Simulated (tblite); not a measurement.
**Run report: C₄H₉P, geometry relaxation**

C₄H₉P, computed with GFN2-xTB, R-SCC (tblite 0.8.0).

The geometry comes from this level: GFN2-xTB.

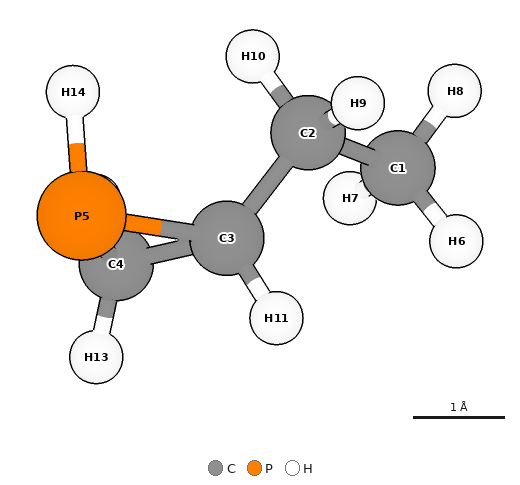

**Figure 1.** The structure as given in the input (ball-and-stick view, seen at a tilt; atoms are numbered from 1 in the order of the input).

## Key numbers

```csv
quantity,value
outcome,converged
total energy,−15.639862 hartree
basis functions,34
largest force,0.001 eV/Å
HOMO,−10.60 eV
LUMO,−5.42 eV
dipole moment,1.94 D
hardware,"1 thread of Intel Xeon @ 2.50GHz (Skylake/Cascade Lake), 189 GiB of memory available, shared host"
wall time,2 s
peak memory,0.081 GiB
```

## Input (xtb_job.py)
```python
import json
import numpy as np
from tblite.interface import Calculator
from tblite.interface import symbols_to_numbers
from scipy.optimize import minimize

symbols = list(map(str, np.loadtxt("geom.xyz", skiprows=2, usecols=0, dtype=str, ndmin=1)))
numbers = np.array(symbols_to_numbers(symbols))
positions = np.loadtxt("geom.xyz", skiprows=2, usecols=(1, 2, 3), ndmin=2) / 0.52917721

calc = Calculator("GFN2-xTB", numbers, positions, charge=0, uhf=0)
calc.set("verbosity", 0)
calc.set("accuracy", 0.01)
last, frames, energies, grads = [None], [], [], []

def fun(x):
    calc.update(x.reshape(-1, 3))
    last[0] = calc.singlepoint(last[0])
    return float(last[0].get('energy')), last[0].get('gradient').ravel()

def show(x):
    e, g = fun(x)
    frames.append(x.reshape(-1, 3).tolist())
    energies.append(e)
    grads.append(g.reshape(-1, 3).tolist())
    print(f"{len(energies) - 1:4d} {e:16.9f} {np.abs(g).max():12.3e} {np.linalg.norm(g):12.3e}")

print("step      energy/Eh       max grad     grad norm")
show(positions.ravel())
opt = minimize(fun, positions.ravel(), jac=True, method="BFGS", callback=show, options={"gtol": 3e-05, "maxiter": 500})
print("converged:", opt.success, "-", opt.message)
fun(opt.x)
sp = last[0]
final = opt.x.reshape(-1, 3)
print("final geometry (angstrom)")
for s, p in zip(symbols, final * 0.529177210903):
    print(f"{s:<2} {p[0]:12.6f} {p[1]:12.6f} {p[2]:12.6f}")
print(f"E(total): {sp.get('energy') * 627.5095:.8f} kcal/mol")
eps = np.atleast_2d(sp.get("orbital-energies")) * 27.211386
occ = np.atleast_2d(sp.get("orbital-occupations"))
filled = occ.sum(axis=0) if eps.shape[0] == 1 else occ[0]
homo = np.nonzero(filled > 0.5)[0].max()
print("  MO   occupation   energy/eV")
for i in range(max(0, homo - 4), min(eps.shape[1], homo + 5)):
    print(f"{i + 1:4d} {filled[i]:10.4f} {eps[0, i]:12.4f}")
mu = sp.get("dipole") * 2.541746
print(f"|mu|: {np.linalg.norm(mu):.4f} D, components " + " ".join(f"{c:.4f}" for c in mu))
q = sp.get("charges")
print("Charges:", " ".join(f"{s}{i + 1}={c:+.4f}" for i, (s, c) in enumerate(zip(symbols, q))))
out = {k: np.asarray(sp.get(k)).tolist() for k in ("energy", "gradient", "charges", "dipole", "orbital-energies", "orbital-occupations")}
out.update(symbols=symbols, positions=(positions * 0.529177210903).tolist(), final=final.tolist(), frames=frames, step_energies=energies, grads=grads, success=bool(opt.success))
json.dump(out, open("results.json", "w"))
```

## File geom.xyz
```
14
start geometry
C      0.053360    -0.723010     1.659910
C      0.710030    -0.519180     0.297040
C      0.229390     0.761090    -0.343030
C     -1.064070     0.774330    -1.102880
P      0.425180     1.064770    -2.161270
H      0.315850     0.089880     2.333690
H     -1.029570    -0.749790     1.560840
H      0.384750    -1.658580     2.104200
H      1.795870    -0.487950     0.417350
H      0.469080    -1.364440    -0.353330
H      0.418750     1.642790     0.264440
H     -1.587110    -0.163950    -1.229690
H     -1.723480     1.621270    -0.963700
H      0.601970    -0.287220    -2.483580
```

Launched with:
```bash
python xtb_job.py
```

## Log
```
step      energy/Eh       max grad     grad norm
   0    -15.639854417    1.809e-04    4.616e-04
   1    -15.639854572    9.213e-05    2.444e-04
   2    -15.639854658    6.033e-05    1.782e-04
   3    -15.639854703    5.632e-05    1.793e-04
   4    -15.639854769    9.937e-05    1.968e-04
   5    -15.639854845    1.134e-04    2.339e-04
   6    -15.639854963    1.307e-04    2.851e-04
   7    -15.639855127    1.638e-04    3.242e-04
   8    -15.639855298    1.494e-04    3.211e-04
   9    -15.639855475    1.114e-04    3.083e-04
  10    -15.639855650    1.266e-04    3.210e-04
  11    -15.639855846    1.712e-04    3.479e-04
  12    -15.639856060    1.725e-04    3.611e-04
  13    -15.639856289    1.763e-04    3.644e-04
  14    -15.639856538    1.590e-04    3.841e-04
  15    -15.639856825    1.754e-04    4.216e-04
  16    -15.639857152    1.773e-04    4.487e-04
  17    -15.639857504    1.445e-04    4.511e-04
  18    -15.639857868    1.760e-04    4.515e-04
  19    -15.639858244    2.124e-04    4.617e-04
  20    -15.639858615    1.658e-04    4.487e-04
  21    -15.639858928    1.629e-04    3.915e-04
  22    -15.639859165    1.239e-04    3.412e-04
  23    -15.639859369    1.554e-04    3.428e-04
  24    -15.639859595    1.950e-04    3.746e-04
  25    -15.639859848    1.729e-04    3.815e-04
  26    -15.639860080    1.037e-04    3.399e-04
  27    -15.639860264    1.082e-04    3.061e-04
  28    -15.639860434    1.033e-04    3.224e-04
  29    -15.639860641    1.340e-04    3.685e-04
  30    -15.639860898    1.385e-04    3.916e-04
  31    -15.639861147    1.379e-04    3.475e-04
  32    -15.639861326    1.002e-04    2.736e-04
  33    -15.639861439    1.043e-04    2.306e-04
  34    -15.639861525    9.059e-05    2.088e-04
  35    -15.639861595    9.360e-05    1.797e-04
  36    -15.639861644    6.718e-05    1.394e-04
  37    -15.639861672    4.449e-05    1.102e-04
  38    -15.639861691    3.713e-05    1.024e-04
  39    -15.639861711    5.140e-05    1.100e-04
  40    -15.639861735    5.303e-05    1.217e-04
  41    -15.639861761    3.469e-05    1.194e-04
  42    -15.639861783    3.116e-05    9.789e-05
  43    -15.639861797    2.405e-05    7.689e-05
converged: True - Optimization terminated successfully.
final geometry (angstrom)
C      0.046442    -0.725937     1.652724
C      0.718872    -0.515430     0.298535
C      0.238126     0.762464    -0.346028
C     -1.062909     0.777363    -1.093012
P      0.416783     1.054875    -2.167468
H      0.286744     0.091831     2.328487
H     -1.034335    -0.768852     1.537719
H      0.384805    -1.655943     2.103434
H      1.802876    -0.476142     0.432155
H      0.492100    -1.361782    -0.355243
H      0.436250     1.647137     0.254267
H     -1.592339    -0.158523    -1.209308
H     -1.716274     1.628782    -0.951600
H      0.582860    -0.299835    -2.484671
E(total): -9814.16185628 kcal/mol
  MO   occupation   energy/eV
  11     2.0000     -12.2390
  12     2.0000     -12.0511
  13     2.0000     -11.6471
  14     2.0000     -10.8823
  15     2.0000     -10.5988
  16     0.0000      -5.4177
  17     0.0000      -4.9524
  18     0.0000      -1.4026
  19     0.0000       0.0613
|mu|: 1.9406 D, components -0.6208 -1.2118 1.3828
Charges: C1=-0.1027 C2=-0.0500 C3=-0.0164 C4=-0.0619 P5=-0.1138 H6=+0.0360 H7=+0.0387 H8=+0.0382 H9=+0.0353 H10=+0.0372 H11=+0.0329 H12=+0.0457 H13=+0.0385 H14=+0.0424
```

## Trajectory as extended XYZ (Å, eV, eV/Å), 8 of the 44 frames kept, from step=0 to step=43
```
14
Properties=species:S:1:pos:R:3:forces:R:3 step=0 energy=-425.58212
C     0.0534   -0.7230    1.6599    0.0037   0.0045   0.0066
C     0.7100   -0.5192    0.2970   -0.0053  -0.0017  -0.0015
C     0.2294    0.7611   -0.3430    0.0038   0.0008  -0.0092
C    -1.0641    0.7743   -1.1029    0.0043  -0.0069  -0.0013
P     0.4252    1.0648   -2.1613   -0.0046   0.0015   0.0093
H     0.3159    0.0899    2.3337   -0.0047  -0.0041  -0.0043
H    -1.0296   -0.7498    1.5608    0.0031  -0.0012  -0.0042
H     0.3847   -1.6586    2.1042   -0.0012  -0.0011   0.0001
H     1.7959   -0.4879    0.4173    0.0009   0.0021   0.0016
H     0.4691   -1.3644   -0.3533    0.0027   0.0028   0.0019
H     0.4188    1.6428    0.2644   -0.0010  -0.0005  -0.0005
H    -1.5871   -0.1640   -1.2297   -0.0006   0.0033   0.0014
H    -1.7235    1.6213   -0.9637    0.0003   0.0046   0.0014
H     0.6020   -0.2872   -2.4836   -0.0016  -0.0042  -0.0015
14
Properties=species:S:1:pos:R:3:forces:R:3 step=6 energy=-425.58213
C     0.0536   -0.7231    1.6600   -0.0011   0.0021   0.0011
C     0.7102   -0.5191    0.2972    0.0016  -0.0021  -0.0017
C     0.2299    0.7610   -0.3434   -0.0067  -0.0002   0.0021
C    -1.0640    0.7742   -1.1027    0.0025  -0.0020   0.0009
P     0.4249    1.0646   -2.1611    0.0008  -0.0015  -0.0048
H     0.3150    0.0900    2.3336   -0.0013  -0.0017  -0.0003
H    -1.0291   -0.7501    1.5598   -0.0048  -0.0017  -0.0016
H     0.3846   -1.6588    2.1043    0.0010   0.0013   0.0000
H     1.7958   -0.4874    0.4178    0.0065   0.0008   0.0013
H     0.4696   -1.3643   -0.3531    0.0020  -0.0012  -0.0003
H     0.4185    1.6426    0.2642    0.0020   0.0023   0.0007
H    -1.5876   -0.1637   -1.2293   -0.0006   0.0021   0.0013
H    -1.7228    1.6217   -0.9633   -0.0004   0.0020   0.0015
H     0.6014   -0.2876   -2.4838   -0.0016  -0.0001  -0.0002
14
Properties=species:S:1:pos:R:3:forces:R:3 step=12 energy=-425.58216
C     0.0530   -0.7233    1.6593   -0.0007  -0.0027  -0.0058
C     0.7120   -0.5189    0.2976   -0.0001   0.0023   0.0006
C     0.2301    0.7605   -0.3436    0.0079   0.0002  -0.0008
C    -1.0640    0.7744   -1.1020   -0.0022   0.0042   0.0040
P     0.4240    1.0632   -2.1619    0.0008  -0.0023   0.0003
H     0.3117    0.0900    2.3335   -0.0020   0.0022  -0.0003
H    -1.0295   -0.7522    1.5561    0.0006  -0.0011   0.0030
H     0.3845   -1.6584    2.1047   -0.0002   0.0000  -0.0003
H     1.7979   -0.4854    0.4195   -0.0089  -0.0006  -0.0002
H     0.4728   -1.3646   -0.3527    0.0061   0.0012   0.0003
H     0.4190    1.6428    0.2634    0.0039  -0.0017  -0.0021
H    -1.5898   -0.1623   -1.2275    0.0000  -0.0018  -0.0001
H    -1.7206    1.6235   -0.9616   -0.0042  -0.0007  -0.0008
H     0.5989   -0.2893   -2.4847   -0.0009   0.0008   0.0022
14
Properties=species:S:1:pos:R:3:forces:R:3 step=18 energy=-425.58221
C     0.0512   -0.7241    1.6574   -0.0013  -0.0011   0.0037
C     0.7143   -0.5181    0.2980   -0.0001  -0.0018   0.0009
C     0.2322    0.7603   -0.3445   -0.0023   0.0014   0.0008
C    -1.0642    0.7757   -1.0993   -0.0002   0.0012  -0.0091
P     0.4223    1.0604   -2.1634   -0.0073   0.0048   0.0037
H     0.3047    0.0904    2.3322   -0.0006   0.0030  -0.0025
H    -1.0308   -0.7567    1.5511    0.0005  -0.0019  -0.0009
H     0.3845   -1.6575    2.1047    0.0001  -0.0024  -0.0017
H     1.7994   -0.4820    0.4230    0.0043   0.0038   0.0064
H     0.4814   -1.3651   -0.3526   -0.0074  -0.0006  -0.0061
H     0.4230    1.6430    0.2611    0.0063   0.0016  -0.0017
H    -1.5926   -0.1598   -1.2240    0.0063  -0.0002   0.0039
H    -1.7192    1.6262   -0.9588    0.0029  -0.0037   0.0009
H     0.5938   -0.2925   -2.4850   -0.0012  -0.0040   0.0015
14
Properties=species:S:1:pos:R:3:forces:R:3 step=25 energy=-425.58227
C     0.0491   -0.7254    1.6553   -0.0017   0.0028   0.0051
C     0.7166   -0.5174    0.2983   -0.0044   0.0024  -0.0010
C     0.2345    0.7605   -0.3454   -0.0051   0.0041  -0.0021
C    -1.0641    0.7770   -1.0973    0.0037  -0.0048   0.0089
P     0.4195    1.0578   -2.1651    0.0035   0.0028  -0.0040
H     0.2969    0.0913    2.3298   -0.0017  -0.0033  -0.0008
H    -1.0324   -0.7626    1.5455   -0.0008  -0.0014  -0.0027
H     0.3847   -1.6572    2.1045    0.0006   0.0015  -0.0012
H     1.8009   -0.4774    0.4289    0.0031  -0.0041  -0.0023
H     0.4879   -1.3644   -0.3538   -0.0008   0.0013  -0.0006
H     0.4296    1.6439    0.2579   -0.0007   0.0031  -0.0005
H    -1.5935   -0.1584   -1.2187    0.0031   0.0020   0.0032
H    -1.7176    1.6284   -0.9554    0.0010  -0.0033   0.0000
H     0.5877   -0.2960   -2.4845    0.0000  -0.0030  -0.0021
14
Properties=species:S:1:pos:R:3:forces:R:3 step=31 energy=-425.58230
C     0.0471   -0.7259    1.6538    0.0029   0.0005  -0.0028
C     0.7177   -0.5159    0.2986    0.0037  -0.0023  -0.0005
C     0.2367    0.7619   -0.3457    0.0039  -0.0017   0.0005
C    -1.0631    0.7772   -1.0944   -0.0015   0.0016  -0.0045
P     0.4180    1.0559   -2.1667    0.0006  -0.0071  -0.0005
H     0.2910    0.0914    2.3287   -0.0054   0.0016   0.0023
H    -1.0339   -0.7672    1.5408    0.0015   0.0018   0.0011
H     0.3850   -1.6564    2.1039   -0.0013  -0.0011  -0.0008
H     1.8018   -0.4761    0.4317    0.0008  -0.0024  -0.0018
H     0.4909   -1.3626   -0.3548   -0.0008   0.0015   0.0003
H     0.4338    1.6463    0.2554    0.0001   0.0015   0.0012
H    -1.5925   -0.1582   -1.2133   -0.0008  -0.0047   0.0026
H    -1.7162    1.6285   -0.9529   -0.0054   0.0052   0.0015
H     0.5837   -0.2989   -2.4850    0.0016   0.0059   0.0012
14
Properties=species:S:1:pos:R:3:forces:R:3 step=37 energy=-425.58232
C     0.0466   -0.7260    1.6531   -0.0003  -0.0002  -0.0014
C     0.7186   -0.5155    0.2986    0.0005   0.0001  -0.0002
C     0.2378    0.7625   -0.3460    0.0008  -0.0009   0.0009
C    -1.0629    0.7775   -1.0935    0.0003   0.0001   0.0005
P     0.4174    1.0550   -2.1673   -0.0023   0.0011   0.0006
H     0.2876    0.0917    2.3287    0.0006   0.0008   0.0001
H    -1.0342   -0.7686    1.5389   -0.0006   0.0004  -0.0017
H     0.3850   -1.6562    2.1034   -0.0001   0.0004   0.0005
H     1.8026   -0.4762    0.4323   -0.0012   0.0004  -0.0011
H     0.4919   -1.3618   -0.3553   -0.0002   0.0000   0.0007
H     0.4354    1.6473    0.2544    0.0008  -0.0014  -0.0003
H    -1.5921   -0.1585   -1.2104   -0.0007   0.0008   0.0009
H    -1.7163    1.6289   -0.9518    0.0006  -0.0016  -0.0007
H     0.5826   -0.2998   -2.4851    0.0016   0.0001   0.0012
14
Properties=species:S:1:pos:R:3:forces:R:3 step=43 energy=-425.58232
C     0.0464   -0.7259    1.6527   -0.0002   0.0001   0.0002
C     0.7189   -0.5154    0.2985   -0.0004   0.0001  -0.0005
C     0.2381    0.7625   -0.3460   -0.0005   0.0012  -0.0003
C    -1.0629    0.7774   -1.0930   -0.0009  -0.0003   0.0003
P     0.4168    1.0549   -2.1675    0.0009   0.0009   0.0005
H     0.2867    0.0918    2.3285    0.0006   0.0007  -0.0010
H    -1.0343   -0.7689    1.5377    0.0002   0.0001  -0.0003
H     0.3848   -1.6559    2.1034   -0.0007   0.0001   0.0000
H     1.8029   -0.4761    0.4321    0.0002  -0.0003   0.0003
H     0.4921   -1.3618   -0.3552    0.0004  -0.0012  -0.0008
H     0.4363    1.6471    0.2543   -0.0001   0.0007   0.0008
H    -1.5923   -0.1585   -1.2093   -0.0002  -0.0011   0.0003
H    -1.7163    1.6288   -0.9516    0.0004   0.0002   0.0010
H     0.5829   -0.2998   -2.4847    0.0004  -0.0012  -0.0004
```

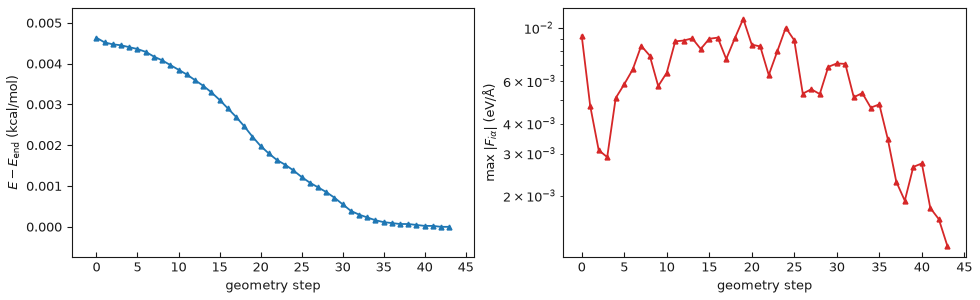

**Figure 2.** Progress of the relaxation, step by step (steps are counted from 0).

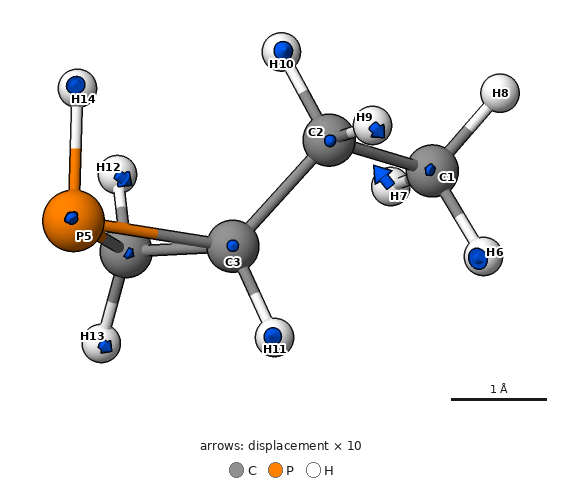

**Figure 3.** The starting structure with the displacements as blue arrows, magnified 10 times (ball-and-stick view, seen at a tilt). The two geometries are laid on each other by the best rigid fit. Over 43 geometry steps the energy falls by next to nothing (0.0 kcal/mol). Largest force component: 0.0093 eV/Å at the start, 0.0012 eV/Å at the end. The largest move after the best rigid fit is that of H7, 0.030 Å. Largest moves by element: H 0.030 Å, P 0.014 Å, C 0.010 Å. (Atoms are counted from 1 in the order of the input.)

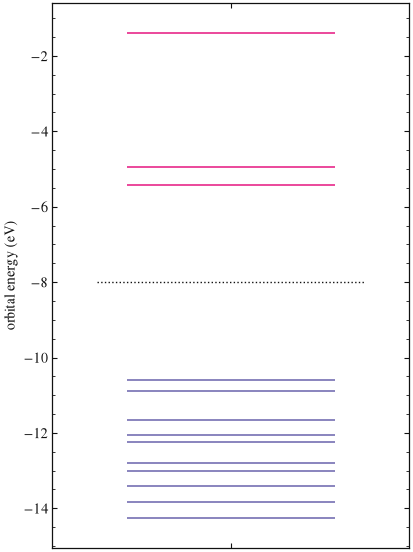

**Figure 4.** Orbital energies near the frontier; the dotted line parts filled from empty levels, and levels within 0.02 eV of each other stand side by side. Highest filled −10.60 eV, lowest empty −5.42 eV, 5.18 eV apart.

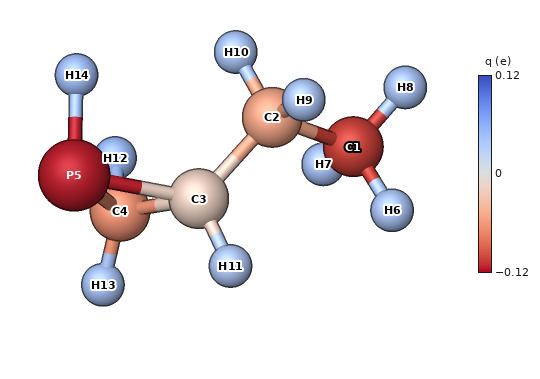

**Figure 5.** Mulliken charges, as the colour of each atom (ball-and-stick view, seen at a tilt; atoms are numbered from 1 in the order of the input). By element: C −0.10 to −0.02, P −0.11 and H +0.03 to +0.05 e.
